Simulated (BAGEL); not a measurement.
# SnSiH4ClF (SMILES [F][SnH]([SiH3])[Cl]): a chain of runs

Aim: the energy (HF/x2c-SVPall), then the energy (NEVPT2(2,2)/x2c-SVPall) of SnSiH4ClF. 

The calculation is run with BAGEL 1.2.2.

1 further run of the same task is left out (set aside as unsound or not needed).

### 1 The structure to begin with

SnSiH4ClF: 8 atoms, total charge 0, spin state singlet. SMILES: `[F][SnH]([SiH3])[Cl]`. One bond was lengthened or shortened from a relaxed shape.

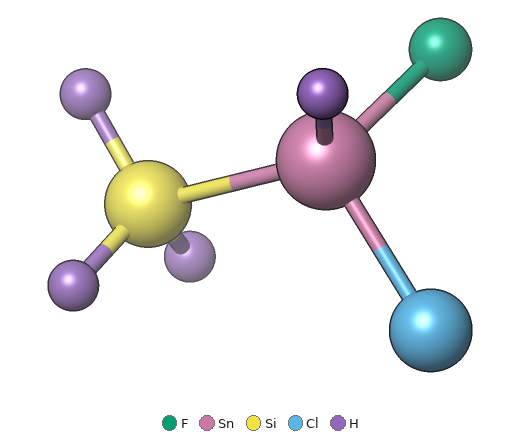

Viewed from a chosen angle; fluorine teal, tin pink, silicon yellow, chlorine blue, hydrogen purple.

### 2 A single-point energy at HF/x2c-SVPall (DKH2, density fitting with AutoAux) (run 1)

Input file input.json:

```json
{ "bagel" : [

{
  "title" : "molecule",
  "basis" : "x2c-svpall.json",
  "df_basis" : "x2c-svpall-autoaux.json",
  "angstrom" : false,
  "dkh" : true,
  "geometry" : [
    { "atom" : "F", "xyz" : [ -4.56449928,  2.41284011,  0.35683131 ] },
    { "atom" : "Sn", "xyz" : [ -0.92804450,  1.40576726, -1.43694775 ] },
    { "atom" : "Si", "xyz" : [  1.45962446, -1.34302836,  1.75479968 ] },
    { "atom" : "Cl", "xyz" : [ -2.08569072, -1.11267074, -4.84941518 ] },
    { "atom" : "H", "xyz" : [  0.15306782,  4.18045213, -2.65695493 ] },
    { "atom" : "H", "xyz" : [  2.03617990,  0.20371248,  4.02039233 ] },
    { "atom" : "H", "xyz" : [  3.82745129, -2.22023922,  0.53838297 ] },
    { "atom" : "H", "xyz" : [ -0.19823227, -3.50355224,  2.40165293 ] }
  ]
},
{
  "title" : "hf"
},
{
  "title" : "print",
  "file" : "orbitals.molden",
  "orbitals" : true
}

]}
```

The basis set x2c-SVPall is read from a file made from the Basis Set Exchange's data (not shown).

Run with:

```console
$ BAGEL_NUM_THREADS=1 BAGEL input.json > input.out
```

The log of the run:

```text
* using 1 threads per process

  ===============================================================
  ===============================================================

  *** Geometry ***

  { "atom" : "F", "xyz" : [     -4.564499,      2.412840,      0.356831 ] },
  { "atom" : "Sn", "xyz" : [     -0.928045,      1.405767,     -1.436948 ] },
  { "atom" : "Si", "xyz" : [      1.459624,     -1.343028,      1.754800 ] },
  { "atom" : "Cl", "xyz" : [     -2.085691,     -1.112671,     -4.849415 ] },
  { "atom" : "H", "xyz" : [      0.153068,      4.180452,     -2.656955 ] },
  { "atom" : "H", "xyz" : [      2.036180,      0.203712,      4.020392 ] },
  { "atom" : "H", "xyz" : [      3.827451,     -2.220239,      0.538383 ] },
  { "atom" : "H", "xyz" : [     -0.198232,     -3.503552,      2.401653 ] },

  Number of auxiliary basis functions:      889

  Since a DF basis is specified, we compute 2- and 3-index integrals:
    o Being stored without compression. Storage requirement is 0.080 GB

  Number of basis functions:      106
  Number of electrons      :       94

    * METHOD: MOLECULE                             0.75

  *** RHF ***

  === Nuclear Repulsion ===
   588.2547009739

      * DIIS with orbital gradients will be used.

  === RHF iteration (x2c-svpall.json) ===
      0      -7023.26665881          0.01310610           0.54
      1      -7023.37111554          0.01066021           0.50
      2      -7023.48031121          0.00107527           0.51
      3      -7023.48226743          0.00028880           0.54
      4      -7023.48243252          0.00007391           0.48
      5      -7023.48244727          0.00002279           0.47
      6      -7023.48244890          0.00000813           0.40
      7      -7023.48244913          0.00000224           0.41
      8      -7023.48244914          0.00000080           0.39
      9      -7023.48244915          0.00000030           0.39
     10      -7023.48244915          0.00000007           0.39
     11      -7023.48244915          0.00000003           0.39
     12      -7023.48244915          0.00000001           0.43
     13      -7023.48244915          0.00000000           0.53
    * SCF iteration converged.

    * Permanent dipole moment:
           (   -2.050306,     0.205666,    -0.367487) a.u.

    * METHOD: HF                                   7.41

    * METHOD: PRINT                                0.02

  ===============================================================
```

It took 8.7 s on 1 thread of Intel Xeon 6975P-C (Granite Rapids), shared host; peak memory 0.32 GiB.

### 3 A single-point energy at NEVPT2(2,2)/x2c-SVPall (DKH2, density fitting with AutoAux) (run 2)

Input file job.json:

```json
{ "bagel": [

{
  "title": "molecule",
  "basis": "x2c-svpall.json",
  "df_basis": "x2c-svpall-autoaux.json",
  "dkh": true,
  "geometry": [
    { "atom": "F", "xyz": [    -4.56449928,     2.41284011,     0.35683131 ] },
    { "atom": "Sn", "xyz": [    -0.92804450,     1.40576726,    -1.43694775 ] },
    { "atom": "Si", "xyz": [     1.45962446,    -1.34302836,     1.75479968 ] },
    { "atom": "Cl", "xyz": [    -2.08569072,    -1.11267074,    -4.84941518 ] },
    { "atom": "H", "xyz": [     0.15306782,     4.18045213,    -2.65695493 ] },
    { "atom": "H", "xyz": [     2.03617990,     0.20371248,     4.02039233 ] },
    { "atom": "H", "xyz": [     3.82745129,    -2.22023922,     0.53838297 ] },
    { "atom": "H", "xyz": [    -0.19823227,    -3.50355224,     2.40165293 ] }
  ]
},

{
  "title": "hf"
},

{
  "title": "nevpt2",
  "nstate": 1,
  "nact": 2,
  "nclosed": 46,
  "active": [43, 48],
  "maxiter": 200,
  "natocc": true,
  "ncore": 29
},

{
  "title": "print",
  "file": "orbitals.molden",
  "orbitals": true
}

]}
```

The basis set x2c-SVPall is read from a file made from the Basis Set Exchange's data (not shown).

Run with:

```console
$ BAGEL_NUM_THREADS=1 BAGEL job.json > job.out
```

The log of the run:

```text
* using 1 threads per process

  ===============================================================
  ===============================================================

  *** Geometry ***

  { "atom" : "F", "xyz" : [     -4.564499,      2.412840,      0.356831 ] },
  { "atom" : "Sn", "xyz" : [     -0.928045,      1.405767,     -1.436948 ] },
  { "atom" : "Si", "xyz" : [      1.459624,     -1.343028,      1.754800 ] },
  { "atom" : "Cl", "xyz" : [     -2.085691,     -1.112671,     -4.849415 ] },
  { "atom" : "H", "xyz" : [      0.153068,      4.180452,     -2.656955 ] },
  { "atom" : "H", "xyz" : [      2.036180,      0.203712,      4.020392 ] },
  { "atom" : "H", "xyz" : [      3.827451,     -2.220239,      0.538383 ] },
  { "atom" : "H", "xyz" : [     -0.198232,     -3.503552,      2.401653 ] },

  Number of auxiliary basis functions:      889

  Since a DF basis is specified, we compute 2- and 3-index integrals:
    o Being stored without compression. Storage requirement is 0.080 GB

  Number of basis functions:      106
  Number of electrons      :       94

    * METHOD: MOLECULE                             1.00

  *** RHF ***

  === Nuclear Repulsion ===
   588.2547009739

      * DIIS with orbital gradients will be used.

  === RHF iteration (x2c-svpall.json) ===
      0      -7023.26665881          0.01310610           0.42
      1      -7023.37111554          0.01066021           0.47
      2      -7023.48031121          0.00107527           0.38
      3      -7023.48226743          0.00028880           0.49
      4      -7023.48243252          0.00007391           0.39
      5      -7023.48244727          0.00002279           0.39
      6      -7023.48244890          0.00000813           0.39
      7      -7023.48244913          0.00000224           0.38
      8      -7023.48244914          0.00000080           0.40
      9      -7023.48244915          0.00000030           0.37
     10      -7023.48244915          0.00000007           0.38
     11      -7023.48244915          0.00000003           0.38
     12      -7023.48244915          0.00000001           0.39
     13      -7023.48244915          0.00000000           0.38
    * SCF iteration converged.

    * Permanent dipole moment:
           (   -2.050306,     0.205666,    -0.367487) a.u.

    * METHOD: HF                                   6.64

    * freezing 29 orbitals
  ---------------------------
      CASSCF calculation
  ---------------------------

    ==== Active orbitals : =====
         Orbital 43
         Orbital 48
    ============================

    * nstate   :      1
    * nclosed  :     46
    * nact     :      2
    * nvirt    :     58
  === CASSCF iteration (x2c-svpall.json) ===

    * Using the second-order algorithm

      0  0     -7023.48336829     2.12e-04      0.07

      1  0     -7023.50065784     1.43e-03      1.70

      2  0     -7023.50549364     5.40e-04      2.22

      3  0     -7023.50596659     4.53e-04      2.26

      4  0     -7023.50607355     3.08e-04      2.45

      5  0     -7023.50611244     1.96e-04      2.45

      6  0     -7023.50612701     1.22e-04      2.19

      7  0     -7023.50613247     7.46e-05      2.24

      8  0     -7023.50613451     4.57e-05      2.26

      9  0     -7023.50613528     2.79e-05      2.31

     10  0     -7023.50613556     1.70e-05      2.36

     11  0     -7023.50613567     1.04e-05      2.25

     12  0     -7023.50613571     6.35e-06      2.27

     13  0     -7023.50613572     3.88e-06      2.26

     14  0     -7023.50613573     2.37e-06      2.17

     15  0     -7023.50613573     1.44e-06      2.32

     16  0     -7023.50613573     8.81e-07      2.35

     17  0     -7023.50613573     5.37e-07      2.29

     18  0     -7023.50613573     3.28e-07      2.15

     19  0     -7023.50613573     2.00e-07      2.10

     20  0     -7023.50613573     1.22e-07      2.03

     21  0     -7023.50613573     7.45e-08      1.92

     22  0     -7023.50613573     4.54e-08      1.87

     23  0     -7023.50613573     2.77e-08      1.69

     24  0     -7023.50613573     1.69e-08      1.75

     25  0     -7023.50613573     1.03e-08      1.60

     26  0     -7023.50613573     6.29e-09      1.72

    * Second-order optimization converged. *

     guess   0:   closed 1.                   open ..

  === FCI iteration ===

      0  0     -7023.48083799     9.70e-02      0.00
      1  0     -7023.50567605     1.01e-02      0.00
      2  0 *   -7023.50613573     9.19e-16      0.00

     * ci vector, state   0, <S^2> = 0.0000
       2.     0.9915474195
       .2    -0.1297448065

  === DF-NEVPT2 calculation ===

    * 3-index integral transformation done
    * assembly done

      NEVPT2 correlation energy:   -0.5435502525      0.25

          (+0)     -0.4007628259
          (+0)'    -0.0862813494
          (+1)     -0.0108778220
          (+1)'    -0.0031625615
          (+2)     -0.0006663559
          (-1)     -0.0367041640
          (-1)'    -0.0004007477
          (-2)     -0.0046944259

      NEVPT2 total energy:       -7024.0496859814

    * METHOD: NEVPT2                              57.07

    * METHOD: PRINT                                0.01

  ===============================================================
```

Run time: 65 s. Hardware: 1 thread of Intel Xeon 6975P-C (Granite Rapids), shared host; peak memory 0.35 GiB.

### 4 Summary of results

```
                                   quantity           value
         run 1, HF/x2c-SVPall: total energy  -7023.48245 Eh
        run 1, HF/x2c-SVPall: dipole moment          5.32 D
          run 1, HF/x2c-SVPall: HOMO energy       -11.41 eV
          run 1, HF/x2c-SVPall: LUMO energy         1.54 eV
        run 1, HF/x2c-SVPall: HOMO–LUMO gap        12.95 eV
run 2, NEVPT2(2,2)/x2c-SVPall: total energy  -7024.04969 Eh
```
